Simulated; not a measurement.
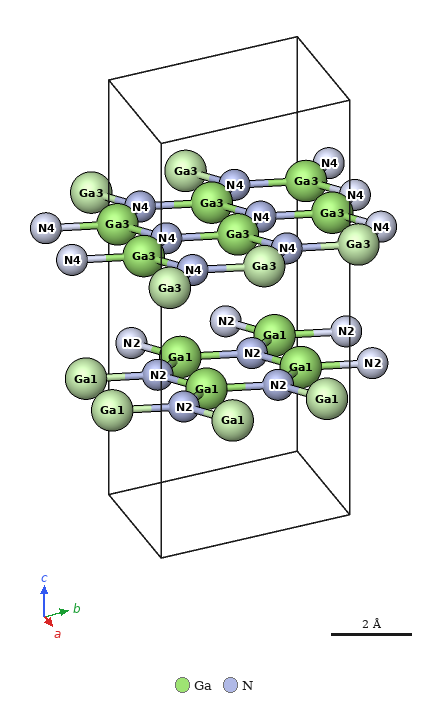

The structure (ball-and-stick view of the 2 × 2 repeat of the cell, with the vacuum cut short, seen slightly off an axis; neighbours outside the cell are drawn fainter; atoms are numbered from 1 in the order of the input).

## GaN: a changed input and its effect

System: GaN (slab, 4 atoms in the cell).
Method of run A: DFT PBE+D3(BJ), scalar-relativistic, plane waves, PAW, no spin polarisation.

Text and figures count atoms from 1; the logs count them from 0 in places.

**Input file, run A**
```yaml
crystal:
  lattice:
    - [3.2066588556, 0.0, 0.0]
    - [-1.6033294278, 2.7770480303, 0.0]
    - [0.0, 0.0, 17.5]
  atoms:
    - { symbol: Ga, position: [0.3333333333, 0.6666666667, 0.2571428571] }
    - { symbol: "N", position: [0.6666666667, 0.3333333333, 0.2571428571] }
    - { symbol: Ga, position: [0.3333333333, 1.0, 0.4771428571] }
    - { symbol: "N", position: [0.0, 1.3333333333, 0.4771428571] }
basis:
  ecutwfc: 420
kpoints:
  mp_grid: { grid: [9, 9, 1] }
hamiltonian:
  xc: pbe
  dispersion: d3bj
scf:
  occupations: { method: gaussian, width: 0.05 }
output:
  forces: true
  eigenvalues: true
efield:
  axis: 3
  dipole_correction: true
  ramp_width: 0.04
```

Launched with:
```bash
dft run input.yaml --threads 1 --pin off --max-ram 3072MiB --backend cpu --events-out ev --progress --plain --runs-dir out
```

Hardware: 1 thread of Arm Neoverse N1, 98 GiB of memory available, shared host.

**Output, shortened to warnings, some set-up lines, iterations and results (run A)**
```
Basis set: ecut = 420 eV, 3119 PW (Γ), exchange–correlation on 48×48×240 points (8 copies of the dense FFT grid, shifted against one another)
Symmetry: 1 space group operations
k-points: 41 of 81 (time reversal used)
Initial density: superposition of atomic densities (neutral atoms: chi_scale 0, normalization atom), corrected by the library's trained network
[...]
SCF iter   1: F=—  HF=-8334.918001 eV  |F-HF|=—  |Δ(HF+E_count)|=         —  Δρ=2.73e-3  dr2=2.92e-2  ethr=1.77e-3  p=0.000 e·Å  D=1.06e-5 V/Å  ΔV_dip=-0.00 eV  …
SCF iter   2: F=—  HF=-8334.915553 eV  |F-HF|=—  |Δ(HF+E_count)|=   2.45e-3  Δρ=1.91e-3  dr2=1.40e-2  ethr=8.10e-5  p=0.000 e·Å  D=2.10e-5 V/Å  ΔV_dip=-0.00 eV  …
SCF iter   3: F=—  HF=-8334.912263 eV  |F-HF|=—  |Δ(HF+E_count)|=   3.29e-3  Δρ=6.33e-4  dr2=3.61e-4  ethr=3.88e-5  p=0.000 e·Å  D=5.15e-6 V/Å  ΔV_dip=-0.00 eV  …
SCF iter   4: F=—  HF=-8334.912746 eV  |F-HF|=—  |Δ(HF+E_count)|=   4.83e-4  Δρ=1.07e-4  dr2=2.27e-5  ethr=1.00e-6  p=0.000 e·Å  D=2.87e-5 V/Å  ΔV_dip=-0.00 eV  …
SCF iter   5: F=—  HF=-8334.912712 eV  |F-HF|=—  |Δ(HF+E_count)|=   3.36e-5  Δρ=4.93e-5  dr2=3.40e-6  ethr=6.30e-8  p=-0.000 e·Å  D=-1.06e-5 V/Å  ΔV_dip=0.00 eV  …
SCF iter   6: F=—  HF=-8334.912716 eV  |F-HF|=—  |Δ(HF+E_count)|=   3.65e-6  Δρ=2.24e-5  dr2=8.48e-7  ethr=9.45e-9  p=0.000 e·Å  D=1.75e-5 V/Å  ΔV_dip=-0.00 eV  …
SCF iter   7: F=-8334.912716 eV  HF=-8334.912717 eV  |F-HF|=7.00e-8  |Δ(HF+E_count)|=   7.24e-7  Δρ=6.19e-6  dr2=9.30e-8  ethr=2.78e-10  p=-0.000 e·Å  D=-3.01e-6 V/Å  …
SCF 1 converged in 7 iterations: F = -8334.912716 eV  dr2 = 9.30e-8
SCF converged after 7 iterations
Free energy (F): -8334.912716 eV
Harris-Foulkes:  -8334.912717 eV  (|F-HF|=7.00e-8)
Internal energy: -8334.912716 eV  (E = F + TS)
E sigma→0 (E₀):  -8334.912716 eV
Fermi energy:    -0.039289 eV
Dipole field:    D = 0.000021 V/Å  (p = 0.000018 e·Å, saw-weighted, corrected)
Work function:   Φ+ = 4.3232 eV   Φ− = 4.3236 eV
Levels:          The Fermi level and band energies are counted from a zero that moves with the ramp; work functions are not
--- Per-component energies (eV) ---
  E_band       = -384.572042
  E_kinetic    = 489.437553
  E_local      = -19360.233112  (includes V_loc(G=0)·N_el)
  E_nonlocal   = 945.801860
  E_hartree    = 9336.764153
  E_xc         = -255.584389
  E_vxc        = -265.128702  (∫ρ·V_xc dr)
  E_paw        = -4236.755458  (= ΣΔE_a)
  E_vpaw       = -867.957449  (= ΣTr[D̂ρ^β])
  E_aug_tail   = -0.000078  (compensation charges beyond the density's cutoff)
  E_efield     = 0.000000  (sawtooth field / dipole correction)
  E_vefield    = 0.000000  (∫n·V_field dr)
  E_ewald      = 4746.150404
  E_disp       = -0.493648  (pairwise vdW)
  E_smearing   = -0.000000  (= −TS)
  E_closure    = -0.000000  (closes the sum)
  Σ components = -8334.912716   (vs F -8334.912716, Δ=0.00e0)
--- Forces (eV/Å), atoms counted from 1 ---
  atom   1  Ga     0.00478102    -0.02099016     0.07949689
  atom   2  N     -0.03648524    -0.00866107    -0.00916343
  atom   3  Ga    -0.00478120     0.02098995    -0.07948167
  atom   4  N      0.03648481     0.00865924     0.00911000
  max |Σ_I F_I| component: 3.82e-5 eV/Å
```

The input of run B differs as follows (lines with − go, lines with + come):
```diff
-    - { symbol: Ga, position: [0.3333333333, 1.0, 0.4771428571] }
-    - { symbol: "N", position: [0.0, 1.3333333333, 0.4771428571] }
+    - { symbol: Ga, position: [0.3333333333, 0.6666666667, 0.4771428571] }
+    - { symbol: "N", position: [0.0, 1.0, 0.4771428571] }
```

Predict how the results change.

With the same functional and potentials, run B lies 2.2 meV per atom higher. The gap on the mesh goes from 1.78 to 1.86 eV. The work function goes from 4.32 to 4.38 eV. The number of SCF iterations is the same. The irreducible k-points go from 41 to 12. On the same kind of shared host run B took about 0.33 times as long.

**Output, shortened to warnings, some set-up lines, iterations and results (run B)**
```
Basis set: ecut = 420 eV, 3119 PW (Γ), exchange–correlation on 48×48×240 points (8 copies of the dense FFT grid, shifted against one another)
Symmetry: 6 space group operations
k-points: 12 of 81 (time reversal used)
Initial density: superposition of atomic densities (neutral atoms: chi_scale 0, normalization atom), corrected by the library's trained network
[...]
SCF iter   1: F=—  HF=-8334.906391 eV  |F-HF|=—  |Δ(HF+E_count)|=         —  Δρ=2.54e-3  dr2=1.98e-2  ethr=1.77e-3  p=0.000 e·Å  D=1.16e-5 V/Å  ΔV_dip=-0.00 eV  …
SCF iter   2: F=—  HF=-8334.905600 eV  |F-HF|=—  |Δ(HF+E_count)|=   7.91e-4  Δρ=1.81e-3  dr2=9.29e-3  ethr=5.50e-5  p=0.000 e·Å  D=1.12e-5 V/Å  ΔV_dip=-0.00 eV  …
SCF iter   3: F=—  HF=-8334.903566 eV  |F-HF|=—  |Δ(HF+E_count)|=   2.03e-3  Δρ=5.33e-4  dr2=2.67e-4  ethr=2.58e-5  p=0.000 e·Å  D=5.04e-6 V/Å  ΔV_dip=-0.00 eV  …
SCF iter   4: F=—  HF=-8334.904130 eV  |F-HF|=—  |Δ(HF+E_count)|=   5.64e-4  Δρ=9.35e-5  dr2=1.29e-5  ethr=7.42e-7  p=0.000 e·Å  D=1.87e-5 V/Å  ΔV_dip=-0.00 eV  …
SCF iter   5: F=—  HF=-8334.904098 eV  |F-HF|=—  |Δ(HF+E_count)|=   3.19e-5  Δρ=4.13e-5  dr2=2.17e-6  ethr=3.58e-8  p=-0.000 e·Å  D=-3.44e-6 V/Å  ΔV_dip=0.00 eV  …
SCF iter   6: F=—  HF=-8334.904102 eV  |F-HF|=—  |Δ(HF+E_count)|=   3.58e-6  Δρ=2.08e-5  dr2=8.53e-7  ethr=6.04e-9  p=0.000 e·Å  D=1.16e-5 V/Å  ΔV_dip=-0.00 eV  …
SCF iter   7: F=-8334.904102 eV  HF=-8334.904102 eV  |F-HF|=4.77e-8  |Δ(HF+E_count)|=   7.88e-7  Δρ=5.74e-6  dr2=8.50e-8  ethr=2.78e-10  p=-0.000 e·Å  D=-6.42e-9 V/Å  …
SCF 1 converged in 7 iterations: F = -8334.904102 eV  dr2 = 8.50e-8
SCF converged after 7 iterations
Free energy (F): -8334.904102 eV
Harris-Foulkes:  -8334.904102 eV  (|F-HF|=4.77e-8)
Internal energy: -8334.904102 eV  (E = F + TS)
E sigma→0 (E₀):  -8334.904102 eV
Fermi energy:    -0.097698 eV
Dipole field:    D = 0.000011 V/Å  (p = 0.000010 e·Å, saw-weighted, corrected)
Work function:   Φ+ = 4.3767 eV   Φ− = 4.3770 eV
Levels:          The Fermi level and band energies are counted from a zero that moves with the ramp; work functions are not
--- Per-component energies (eV) ---
  E_band       = -384.702146
  E_kinetic    = 489.398920
  E_local      = -19360.846637  (includes V_loc(G=0)·N_el)
  E_nonlocal   = 945.768017
  E_hartree    = 9336.994509
  E_xc         = -255.576866
  E_vxc        = -265.117574  (∫ρ·V_xc dr)
  E_paw        = -4236.706994  (= ΣΔE_a)
  E_vpaw       = -867.877394  (= ΣTr[D̂ρ^β])
  E_aug_tail   = -0.000077  (compensation charges beyond the density's cutoff)
  E_efield     = 0.000000  (sawtooth field / dipole correction)
  E_vefield    = 0.000000  (∫n·V_field dr)
  E_ewald      = 4746.558837
  E_disp       = -0.493810  (pairwise vdW)
  E_smearing   = -0.000000  (= −TS)
  E_closure    = 0.000000  (closes the sum)
  Σ components = -8334.904102   (vs F -8334.904102, Δ=0.00e0)
--- Forces (eV/Å), atoms counted from 1 ---
  atom   1  Ga     0.00000000    -0.00000000     0.06482505
  atom   2  N      0.00000000     0.00000000    -0.01107244
  atom   3  Ga     0.00000000     0.00000000    -0.06482072
  atom   4  N      0.00000000    -0.00000000     0.01104993
  max |Σ_I F_I| component: 1.82e-5 eV/Å
```

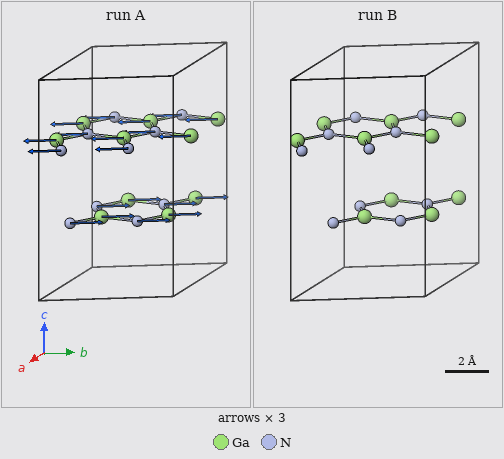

The two input geometries at one scale (ball-and-stick view of the 2 × 2 repeat of the cell, with the vacuum cut short, seen slightly off an axis). The blue arrows on the first give the shifts of the atoms relative to the cell, magnified 3 times. The largest moves, 0.53 Å, are those of Ga and N atoms. By element the largest moves are Ga 0.53 Å, N 0.53 Å. The cell stays as it was.

**The two runs side by side**

| quantity | run A | run B |
| --- | --- | --- |
| outcome | converged | converged |
| free energy per atom (eV) | −2083.7282 | −2083.7260 |
| gap on the mesh (eV) | 1.78 | 1.86 |
| work function (eV) | 4.32 | 4.38 |
| largest force (eV/Å) | 0.082 | 0.065 |
| SCF iterations | 7 | 7 |
| irreducible k-points | 41 | 12 |
| plane waves at Γ | 3119 | 3119 |
| wall time (shared host) | 26 s | 8.4 s |
